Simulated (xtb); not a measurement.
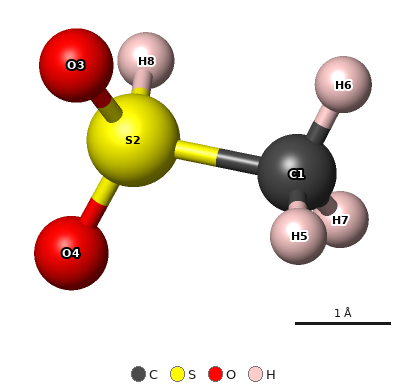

*The starting structure (ball-and-stick view, seen at a tilt; atoms are numbered from 1 in the order of the input).*

# Molecular dynamics of CH4O2S (charge −1) (part 1 of 4)

System: CH4O2S, charge −1, multiplicity 2.
Method: GFN2-xTB (xtb 6.7.1).

The geometry is that of the parent species in another charge or spin state. The geometry comes from this level: GFN2-xTB.

### Input file (struc.tmol)
```
$coord
     -0.676767617012      1.573442663147     -0.444879324259  c
      0.757553408840     -1.397603647251      0.408558788144  s
      1.849607239000     -1.235087200533      2.874991531483  o
      2.232579135417     -2.349213031829     -1.645743584675  o
      0.813980630921      2.957761535742     -0.680925014486  h
     -1.933265414537      2.130118184939      1.070076315331  h
     -1.686372696355      1.308276293340     -2.203382866791  h
     -1.357295789012     -2.987694797556      0.621323052516  h
$end
```

### File xtb.inp
```
$md
   temp=700
   time=0.3
   step=1
   dump=12
   hmass=1
   shake=0
   nvt=false
$end
```

Command:
```bash
xtb struc.tmol --omd -I xtb.inp -c -1 -u 1 --gfn 2 -P 1 > out.txt
```

### What the program printed
```
* xtb version 6.7.1
   ID    Z sym.   atoms
    1    6 c      1
    2   16 s      2
    3    8 o      3, 4
    4    1 h      5-8

           -------------------------------------------------
          |                Calculation Setup                |
           -------------------------------------------------

          program call               : xtb struc.tmol --omd -I xtb.inp -c -1 -u 1 --gfn 2 -P 1
          coordinate file            : struc.tmol
          omp threads                :                     1

           -------------------------------------------------
          |                 G F N 2 - x T B                 |
           -------------------------------------------------

      * Hamiltonian:
        H0-scaling (s, p, d)           1.850000    2.230000    2.230000
        zeta-weighting                 0.500000
      * Dispersion:
        s8                             2.700000
        a1                             0.520000
        a2                             5.000000
        s9                             5.000000
      * Repulsion:
        kExp                           1.500000    1.000000
        rExp                           1.000000
      * Coulomb:
        alpha                          2.000000
        third order                    shell-resolved
        anisotropic                    true
        a3                             3.000000
        a5                             4.000000
        cn-shift                       1.200000
        cn-exp                         4.000000
        max-rad                        5.000000

          ...................................................
          :                      SETUP                      :
          :.................................................:
          :  # basis functions                  26          :
          :  # atomic orbitals                  25          :
          :  # shells                           13          :
          :  # electrons                        27          :
          :  max. iterations                   250          :
          :  Hamiltonian                  GFN2-xTB          :
          :  restarted?                      false          :
          :  GBSA solvation                  false          :
          :  PC potential                    false          :
          :  electronic temp.          300.0000000     K    :
          :  accuracy                    1.0000000          :
          :  -> integral cutoff          0.2500000E+02      :
          :  -> integral neglect         0.1000000E-07      :
          :  -> SCF convergence          0.1000000E-05 Eh   :
          :  -> wf. convergence          0.1000000E-03 e    :
          :  Broyden damping             0.4000000          :
          :  net charge                         -1          :
          :  unpaired electrons                  1          :
          ...................................................

 iter      E             dE          RMSdq      gap      omega  full diag
   1    -15.5723461 -0.155723E+02  0.838E+00    0.39       0.0  T
   2    -15.5942443 -0.218982E-01  0.772E+00    0.45       1.0  T
   3    -15.6279193 -0.336750E-01  0.454E+00    0.11       1.0  T
   4    -15.6329384 -0.501907E-02  0.197E+00    0.06       1.0  T
   5    -15.6315396  0.139880E-02  0.238E+00    0.12       1.0  T
   6    -15.6360528 -0.451320E-02  0.109E+00    0.11       1.0  T
   7    -15.6329177  0.313509E-02  0.216E+00    0.11       1.0  T
   8    -15.6358322 -0.291451E-02  0.105E+00    0.13       1.0  T
   9    -15.6363534 -0.521168E-03  0.218E-01    0.13       1.0  T
  10    -15.6363745 -0.210862E-04  0.525E-02    0.12       1.0  T
  11    -15.6363751 -0.621684E-06  0.305E-02    0.12       1.2  T
  12    -15.6363750  0.596345E-07  0.203E-02    0.12       1.7  T
  13    -15.6363752 -0.164126E-06  0.146E-02    0.12       2.4  T
  14    -15.6363753 -0.134531E-06  0.649E-03    0.12       5.4  T
  15    -15.6363753 -0.313125E-07  0.921E-04    0.12      38.4  T
  16    -15.6363753 -0.647638E-09  0.241E-04    0.12     146.8  T

   *** convergence criteria satisfied after 16 iterations ***

         #    Occupation            Energy/Eh            Energy/eV
      -------------------------------------------------------------
         1        2.0000           -0.5366478             -14.6029
       ...           ...                  ...                  ...
         8        2.0000           -0.2938684              -7.9966
         9        2.0000           -0.2835356              -7.7154
        10        2.0000           -0.2207558              -6.0071
        11        2.0000           -0.2115189              -5.7557
        12        2.0000           -0.2039849              -5.5507
        13        2.0000           -0.1949074              -5.3037
        14        0.9145            0.1073250               2.9205 (HOMO)
        15        0.0855            0.1118272               3.0430 (LUMO)
        16                          0.1419117               3.8616
        17                          0.1771015               4.8192
        18                          0.3211810               8.7398
        19                          0.3313434               9.0163
       ...                                ...                  ...
        25                          1.4532720              39.5455
      -------------------------------------------------------------
                  HL-Gap            0.0045022 Eh            0.1225 eV
             Fermi-level            0.0328925 Eh            0.8950 eV

 SCC (total)                   0 d,  0 h,  0 min,  0.004 sec
 SCC setup                      ...        0 min,  0.000 sec (  1.652%)
 Dispersion                     ...        0 min,  0.000 sec (  0.967%)
 classical contributions        ...        0 min,  0.000 sec (  0.287%)
 integral evaluation            ...        0 min,  0.001 sec ( 17.087%)
 iterations                     ...        0 min,  0.002 sec ( 55.740%)
 molecular gradient             ...        0 min,  0.001 sec ( 22.350%)
 printout                       ...        0 min,  0.000 sec (  1.742%)

         :::::::::::::::::::::::::::::::::::::::::::::::::::::
         ::                     SUMMARY                     ::
         :::::::::::::::::::::::::::::::::::::::::::::::::::::
         :: total energy             -15.521818147440 Eh    ::
         :: gradient norm              0.307370642372 Eh/a0 ::
         :: HOMO-LUMO gap              0.122511482658 eV    ::
         ::.................................................::
         :: SCC energy               -15.636374536256 Eh    ::
         :: -> isotropic ES            0.184067446788 Eh    ::
         :: -> anisotropic ES         -0.007172236828 Eh    ::
         :: -> anisotropic XC         -0.001811179706 Eh    ::
         :: -> dispersion             -0.005308158850 Eh    ::
         :: repulsion energy           0.114556388816 Eh    ::
         :: add. restraining           0.000000000000 Eh    ::
         :: total charge              -1.000000000000 e     ::
         :::::::::::::::::::::::::::::::::::::::::::::::::::::

      -----------------------------------------------------------
     |                   =====================                   |
     |                        A N C O P T                        |
     |                   =====================                   |
     |               Approximate Normal Coordinate               |
     |                Rational Function Optimizer                |
      -----------------------------------------------------------
      -----------------------------------------------------------
     |                   =====================                   |
     |                        A N C O P T                        |
     |                   =====================                   |
     |               Approximate Normal Coordinate               |
     |                Rational Function Optimizer                |
      -----------------------------------------------------------

          ...................................................
          :                      SETUP                      :
          :.................................................:
          :   optimization level             loose          :
          :   max. optcycles                   200          :
          :   ANC micro-cycles                  20          :
          :   degrees of freedom                18          :
          :.................................................:
          :   RF solver                   davidson          :
          :   write xtbopt.log                true          :
          :   linear?                        false          :
          :   energy convergence         0.5000000E-04 Eh   :
          :   grad. convergence          0.4000000E-02 Eh/α :
          :   maxmium RF displ.          1.0000000          :
          :   Hlow (freq-cutoff)         0.1000000E-01      :
          :   Hmax (freq-cutoff)         5.0000000          :
          :   S6 in model hess.         20.0000000          :
          ...................................................

generating ANC from exact Hessian ...
Using Lindh-Hessian (1995)
 Shifting diagonal of input Hessian by    0.0000000000000000
 Lowest  eigenvalues of input Hessian
    0.000000    0.000000    0.000000    0.000000    0.000000    0.000000
    0.025837    0.028409    0.044693    0.055104    0.074654    0.103782
    0.151922    0.157559    0.188239    0.201972    0.322606    0.624553
 Highest eigenvalues
    0.799755    1.077031    1.172182    1.201394    2.519482    3.472497

........................................................................
.............................. CYCLE    1 ..............................
........................................................................

 iter      E             dE          RMSdq      gap      omega  full diag
   1    -15.6363753 -0.156364E+02  0.657E-05    0.12       0.0  T
   2    -15.6363753  0.134079E-10  0.138E-04    0.12     256.5  T
   3    -15.6363753 -0.161382E-10  0.172E-05    0.12    2050.8  T
     SCC iter.                  ...        0 min,  0.001 sec
     gradient                   ...        0 min,  0.001 sec
 * total energy  :   -15.5218181 Eh     change       -0.2910916E-10 Eh
   gradient norm :     0.3073688 Eh/α   predicted     0.0000000E+00 (-100.00%)
   displ. norm   :     0.5317179 α      lambda       -0.1324409E+00
   maximum displ.:     0.3180231 α      in ANC's #5, #13, #11, ...

........................................................................
.............................. CYCLE    2 ..............................
........................................................................

 iter      E             dE          RMSdq      gap      omega  full diag
   1    -15.7044500 -0.157045E+02  0.202E+00    2.03       0.0  T
   2    -15.7078126 -0.336257E-02  0.885E-01    1.93       1.0  T
   3    -15.7081914 -0.378814E-03  0.466E-01    1.99       1.0  T
   4    -15.7082375 -0.461561E-04  0.168E-01    1.97       1.0  T
   5    -15.7082564 -0.188240E-04  0.392E-02    1.97       1.0  T
   6    -15.7082568 -0.394327E-06  0.117E-02    1.97       3.0  T
   7    -15.7082568 -0.330176E-07  0.206E-03    1.97      17.2  T
   8    -15.7082568 -0.983936E-09  0.726E-04    1.97      48.7  T
   9    -15.7082568 -0.221076E-09  0.170E-04    1.97     207.4  T
     SCC iter.                  ...        0 min,  0.001 sec
     gradient                   ...        0 min,  0.001 sec
 * total energy  :   -15.6180937 Eh     change       -0.9627557E-01 Eh
   gradient norm :     0.1145460 Eh/α   predicted    -0.8494258E-01 ( -11.77%)
   displ. norm   :     0.4803789 α      lambda       -0.4063587E-01
   maximum displ.:     0.3332362 α      in ANC's #5, #4, #2, ...

........................................................................
.............................. CYCLE    3 ..............................
........................................................................

 iter      E             dE          RMSdq      gap      omega  full diag
   1    -15.7274688 -0.157275E+02  0.803E-01    2.78       0.0  T
   2    -15.7276208 -0.151924E-03  0.475E-01    2.77       1.0  T
   3    -15.7276273 -0.653515E-05  0.150E-01    2.77       1.0  T
   4    -15.7276569 -0.296602E-04  0.825E-02    2.75       1.0  T
   5    -15.7276616 -0.462528E-05  0.234E-02    2.75       1.5  T
   6    -15.7276621 -0.503286E-06  0.932E-03    2.74       3.8  T
   7    -15.7276621 -0.560509E-07  0.895E-04    2.74      39.5  T
   8    -15.7276621 -0.168983E-09  0.464E-04    2.74      76.2  T
     SCC iter.                  ...        0 min,  0.001 sec
     gradient                   ...        0 min,  0.001 sec
 * total energy  :   -15.6456274 Eh     change       -0.2753364E-01 Eh
   gradient norm :     0.0520156 Eh/α   predicted    -0.2500659E-01 (  -9.18%)
   displ. norm   :     0.3978245 α      lambda       -0.1246599E-01
   maximum displ.:     0.2579685 α      in ANC's #5, #4, #9, ...

........................................................................
.............................. CYCLE    4 ..............................
........................................................................

 iter      E             dE          RMSdq      gap      omega  full diag
   1    -15.7323175 -0.157323E+02  0.692E-01    3.29       0.0  T
   2    -15.7323888 -0.712953E-04  0.325E-01    3.28       1.0  T
   3    -15.7323949 -0.609441E-05  0.112E-01    3.25       1.0  T
   4    -15.7324106 -0.157262E-04  0.680E-02    3.26       1.0  T
   5    -15.7324152 -0.464207E-05  0.114E-02    3.25       3.1  T
   6    -15.7324153 -0.111105E-06  0.326E-03    3.25      10.8  T
   7    -15.7324153 -0.383969E-08  0.870E-04    3.25      40.7  T
   8    -15.7324153 -0.223062E-09  0.280E-04    3.25     126.1  T
     SCC iter.                  ...        0 min,  0.001 sec
     gradient                   ...        0 min,  0.001 sec
 * total energy  :   -15.6536938 Eh     change       -0.8066446E-02 Eh
   gradient norm :     0.0624250 Eh/α   predicted    -0.7219468E-02 ( -10.50%)
   displ. norm   :     0.2561278 α      lambda       -0.5621132E-02
   maximum displ.:     0.1667522 α      in ANC's #5, #4, #2, ...

........................................................................
.............................. CYCLE    5 ..............................
........................................................................

 iter      E             dE          RMSdq      gap      omega  full diag
   1    -15.7373394 -0.157373E+02  0.475E-01    3.62       0.0  T
   2    -15.7374588 -0.119344E-03  0.296E-01    3.55       1.0  T
   3    -15.7374485  0.102953E-04  0.119E-01    3.58       1.0  T
   4    -15.7375334 -0.848982E-04  0.376E-02    3.55       1.0  T
   5    -15.7375338 -0.464606E-06  0.737E-03    3.55       4.8  T
   6    -15.7375339 -0.194372E-07  0.323E-03    3.55      10.9  T
   7    -15.7375339 -0.111911E-07  0.732E-04    3.55      48.3  T
   8    -15.7375339 -0.343666E-09  0.179E-04    3.55     197.2  T
     SCC iter.                  ...        0 min,  0.001 sec
     gradient                   ...        0 min,  0.001 sec
 * total energy  :   -15.6583138 Eh     change       -0.4620028E-02 Eh
   gradient norm :     0.0540733 Eh/α   predicted    -0.2994941E-02 ( -35.17%)
   displ. norm   :     0.3660274 α      lambda       -0.8358628E-02
   maximum displ.:     0.2288842 α      in ANC's #4, #5, #13, ...
```

Run time: the xtb run behind this (8 atoms in its input) needed 0.88 s of wall time on one thread of Intel Xeon Platinum 8488C (Sapphire Rapids). The host was shared with other jobs.
